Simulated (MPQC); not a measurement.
**H2O2 (hydrogen peroxide): levels of theory compared**

Wanted: a comparison of 6 runs (HF/STO-3G, HF/3-21G, G96 exchange only/STO-3G*, B3LYP/6-31G**, PBE/def2-SVP, MP2/DZP (Dunning)) of H2O2 (hydrogen peroxide). 

The calculation is run with MPQC 2.3.1.

6 further runs of the same task are left out: 6 set aside as unsound or not needed.

**1. The system as given**

H2O2 has 4 atoms, charge 0, and is taken as a singlet. SMILES: `OO`. The coordinates come from a PBE0-D4/def2-TZVP relaxation.

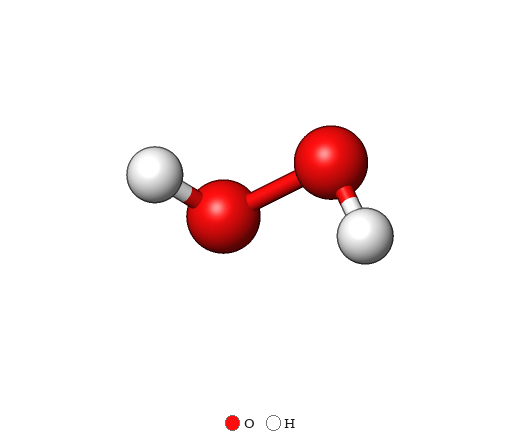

The structure, seen from a chosen angle (oxygen red, hydrogen white).

**2. Energy and forces at HF/STO-3G (run 1)**

Contents of input.in:

```
molecule<Molecule>: (
   symmetry = c1
   unit = angstrom
   { atoms geometry } = {
      O  [ -0.486800      -0.581100       0.030600 ]
      O  [ 0.048300       0.728400       0.206900 ]
      H  [ 0.186400      -1.117000       0.467400 ]
      H  [ 0.252100       0.969800      -0.704900 ]
   }
)
basis<GaussianBasisSet>: (
   name = "STO-3G"
   molecule = $:molecule
   basisdir = "."
   puream = yes
)
mpqc: (
   checkpoint = no
   savestate = no
   restart = no
   do_energy = yes
   do_gradient = yes
   optimize = no
   mole<CLHF>: (
      molecule = $:molecule
      basis = $:basis
      total_charge = 0
      memory = 1000000000
      print_evals = yes
      print_npa = yes
      maxiter = 120
      value_accuracy = 1e-08
      guess_wavefunction<CLHF>: (
         molecule = $:molecule
         total_charge = 0
         memory = 1000000000
         value_accuracy = 1e-3
         basis<GaussianBasisSet>: (
            name = "STO-3G"
            molecule = $:molecule
         )
      )
   )
)
```

The basis set STO-3G is read from a file made from the Basis Set Exchange's data (not shown).

On the command line:

```
$ mpqc -o input.out input.in
```

Standard output:

```text
MPQC: Massively Parallel Quantum Chemistry
[...]
      CLSCF::init: total charge = 0
[...]
      nbasis = 12
[...]
      iter     1 energy = -148.0683585478 delta = 6.09294e-01
[...]
  LUMO is    10   A =   0.483621
  total scf energy = -148.7605406552
[...]
Value of the MolecularEnergy: -148.7605406552
  Gradient of the MolecularEnergy:
      1    0.0192531542
      2   -0.0619197864
      3    0.0189557868
      4    0.0230944168
      5    0.0477114133
      6   -0.0418815269
      7   -0.0334303039
      8    0.0258949403
      9   -0.0228130326
     10   -0.0089172671
     11   -0.0116865673
     12    0.0457387727
[...]
      symmetry = c1
[...]
```

Run time: 0.1 s. Hardware: 1 thread of Arm Neoverse V1, shared host.

**3. Energy and gradient at HF/3-21G (run 2)**

Contents of job.in:

```
% emacs should use -*- KeyVal -*- mode
molecule<Molecule>: (
    symmetry = c1
    unit = angstrom
    { atoms geometry } = {
        O  [ -0.486800 -0.581100 0.030600 ]
        O  [ 0.048300 0.728400 0.206900 ]
        H  [ 0.186400 -1.117000 0.467400 ]
        H  [ 0.252100 0.969800 -0.704900 ]
    }
)
basis<GaussianBasisSet>: (
    name = "3-21G"
    molecule = $:molecule
    basisdir = "."
    puream = yes
)
mpqc: (
    checkpoint = no
    savestate = no
    restart = no
    do_energy = yes
    do_gradient = yes
    optimize = no
    mole<CLHF>: (
        molecule = $:molecule
        basis = $:basis
        total_charge = 0
        memory = 1000000000
        print_evals = yes
        print_npa = yes
        maxiter = 120
        value_accuracy = 1e-08
        guess_wavefunction<CLHF>: (
            molecule = $:molecule
            total_charge = 0
            memory = 1000000000
            value_accuracy = 1e-3
            basis<GaussianBasisSet>: (
                name = "STO-2G"
                molecule = $:molecule
            )
        )
    )
)
```

The basis set 3-21G is read from a file made from the Basis Set Exchange's data (not shown).

On the command line:

```
$ mpqc -o job.out job.in
```

Standard output:

```text
MPQC: Massively Parallel Quantum Chemistry
[...]
      CLSCF::init: total charge = 0
[...]
      nbasis = 12
[...]
      iter     1 energy = -143.6246041462 delta = 6.09304e-01
[...]
  LUMO is    10   A =   0.255984
  total scf energy = -149.9429953540
[...]
Value of the MolecularEnergy: -149.9429953540
  Gradient of the MolecularEnergy:
      1    0.0143188441
      2    0.0295322296
      3    0.0058206469
      4   -0.0125414006
      5   -0.0301197710
      6   -0.0067757709
      7   -0.0014961727
      8    0.0056991879
      9   -0.0039919889
     10   -0.0002812708
     11   -0.0051116464
     12    0.0049471129
[...]
      symmetry = c1
[...]
```

Wall time 0.16 s (1 thread of Arm Neoverse V1, shared host).

Runs 3 to 4 aren't shown in full; the table further down has their settings and results.

**4. Energy and gradient at PBE/def2-SVP (run 5)**

Contents of input.in:

```
% H2O2
molecule<Molecule>: (
  symmetry = c1
  unit = bohr
  { atoms geometry } = {
    O  [ -0.91991868  -1.09811985   0.05782562 ]
    O  [ 0.09127377   1.37647651   0.39098434 ]
    H  [ 0.35224495  -2.11082408   0.88325799 ]
    H  [ 0.47639996   1.83265640  -1.33206795 ]
  }
)
basis<GaussianBasisSet>: (
  name = "def2-SVP"
  molecule = $:molecule
  basisdir = "."
  puream = yes
)
mpqc: (
  checkpoint = no
  savestate = no
  restart = no
  do_energy = yes
  do_gradient = yes
  optimize = no
  mole<CLKS>: (
    molecule = $:molecule
    basis = $:basis
    total_charge = 0
    memory = 1000000000
    print_evals = yes
    print_npa = yes
    maxiter = 120
    value_accuracy = 1e-08
    functional<StdDenFunctional>: ( name = "PBE" )
    integrator<RadialAngularIntegrator>: ( grid = xfine )
    guess_wavefunction<CLHF>: (
      molecule = $:molecule
      total_charge = 0
      memory = 1000000000
      value_accuracy = 1e-3
      basis<GaussianBasisSet>: (
        name = "STO-3G"
        molecule = $:molecule
      )
    )
  )
)
```

The basis set def2-SVP is read from a file made from the Basis Set Exchange's data (not shown).

On the command line:

```
$ mpqc input.in > input.out
```

Standard output:

```text
MPQC: Massively Parallel Quantum Chemistry
[...]
      CLSCF::init: total charge = 0
[...]
      nbasis = 12
[...]
      iter     1 energy = -148.0683584547 delta = 6.09294e-01
[...]
  Integrated electron density error = -0.000004243092
  iter     1 energy = -151.0194982124 delta = 1.61600e-01
  Integrated electron density error = -0.000022156358
  iter     2 energy = -151.1655401278 delta = 4.23372e-02
[...]
  Integrated electron density error = -0.000000041705
  iter    11 energy = -151.2690973343 delta = 3.01723e-07
  Integrated electron density error = -0.000000041705
  iter    12 energy = -151.2690973343 delta = 1.16261e-07
  Integrated electron density error = -0.000000041705
  iter    13 energy = -151.2690973343 delta = 2.58107e-08
[...]
  LUMO is    10   A =  -0.001725
  total scf energy = -151.2690973343
[...]
  Integrated electron density error = -0.000000041984
  Total Gradient:
[...]
Value of the MolecularEnergy: -151.2690973343
  Gradient of the MolecularEnergy:
      1    0.0156526454
      2    0.0054389696
      3    0.0090626876
      4   -0.0029671815
      5   -0.0096932802
      6   -0.0159225391
      7   -0.0100768964
      8    0.0073988239
      9   -0.0067323680
     10   -0.0026085675
     11   -0.0031445133
     12    0.0135922195
[...]
        symmetry = c1
[...]
```

Run time: 9.9 s. Hardware: 1 thread of Arm Neoverse V1, shared host.

**5. A single-point energy at MP2/DZP (Dunning) (run 6)**

Contents of run.in:

```
molecule<Molecule>: (
   symmetry = auto
   unit = angstrom
   { atoms geometry } = {
      O  [ -0.486800 -0.581100 0.030600 ]
      O  [ 0.048300 0.728400 0.206900 ]
      H  [ 0.186400 -1.117000 0.467400 ]
      H  [ 0.252100 0.969800 -0.704900 ]
   }
)
basis<GaussianBasisSet>: (
   name = "DZP (Dunning)"
   molecule = $:molecule
   puream = yes
)
mpqc: (
   checkpoint = no
   savestate = no
   restart = no
   do_energy = yes
   do_gradient = no
   optimize = no
   mole<MBPT2>: (
      molecule = $:molecule
      basis = $:basis
      memory = 1000000000
      method = mp
      nfzc = 2
      reference<CLHF>: (
         molecule = $:molecule
         basis = $:basis
         total_charge = 0
         memory = 1000000000
         print_evals = yes
         maxiter = 80
         guess_wavefunction<CLHF>: (
            molecule = $:molecule
            total_charge = 0
            memory = 1000000000
            value_accuracy = 1e-3
            basis<GaussianBasisSet>: (
               name = "STO-3G"
               molecule = $:molecule
            )
         )
      )
   )
)
```

On the command line:

```
$ mpqc -o run.out run.in
```

Standard output:

```text
MPQC: Massively Parallel Quantum Chemistry
[...]
      CLSCF::init: total charge = 0
[...]
      nbasis = 12
[...]
      iter     1 energy = -148.0683585478 delta = 6.09294e-01
[...]
  LUMO is    10   A =   0.229465
  total scf energy = -150.8177194715
[...]
  MP2 correlation energy [au]:         -0.369682890842
  MP2 energy [au]:                   -151.187402362364
Value of the MolecularEnergy: -151.1874023624
[...]
        symmetry = c1
[...]
```

Wall time 0.94 s (1 thread of Arm Neoverse V1, shared host).

**6. Overview of the runs**

```
run                                level  starting guess  Cartesian functions  energy (Eh)  HOMO energy (eV)  LUMO energy (eV)  HOMO–LUMO gap (eV)  wall time
  1                            HF/STO-3G          STO-3G                   no  -148.760541             -9.92             13.16               23.08      0.1 s
  2                             HF/3-21G          STO-2G                   no  -149.942995            -12.54              6.97               19.51     0.16 s
  3            G96 exchange only/STO-3G*   program's own                  yes  -148.761946             -0.47              5.88                6.35     0.74 s
  4  B3LYP/6-31G** (spherical functions)           3-21G                   no  -151.539644             -7.31              1.15                8.45      9.3 s
  5                         PBE/def2-SVP          STO-3G                   no  -151.269097             -5.65             -0.05                5.60      9.9 s
  6                    MP2/DZP (Dunning)          STO-3G                   no  -151.187402            -13.02              6.24               19.26     0.94 s
```

**7. Outcome**

| quantity | value |
| --- | --- |
| run 6: total energy | -151.18740 Eh |
| run 6: HOMO energy (Hartree–Fock orbitals) | -13.02 eV |
| run 6: LUMO energy (Hartree–Fock orbitals) | 6.24 eV |
| run 6: HOMO–LUMO gap (Hartree–Fock orbitals) | 19.26 eV |
| run 6: correlation energy (2 core orbitals frozen) | -369.7 mEh |

Over runs 1, 2, 3, 4, 5 the HOMO–LUMO gap runs from 5.60 eV (PBE/def2-SVP) to 23.08 eV (HF/STO-3G). The two ends differ in method and basis. Totals of different functionals can't be ranked against each other. In runs 1, 3 the basis is minimal, so the values are rough. All runs together took 21 s, the longest 9.9 s.
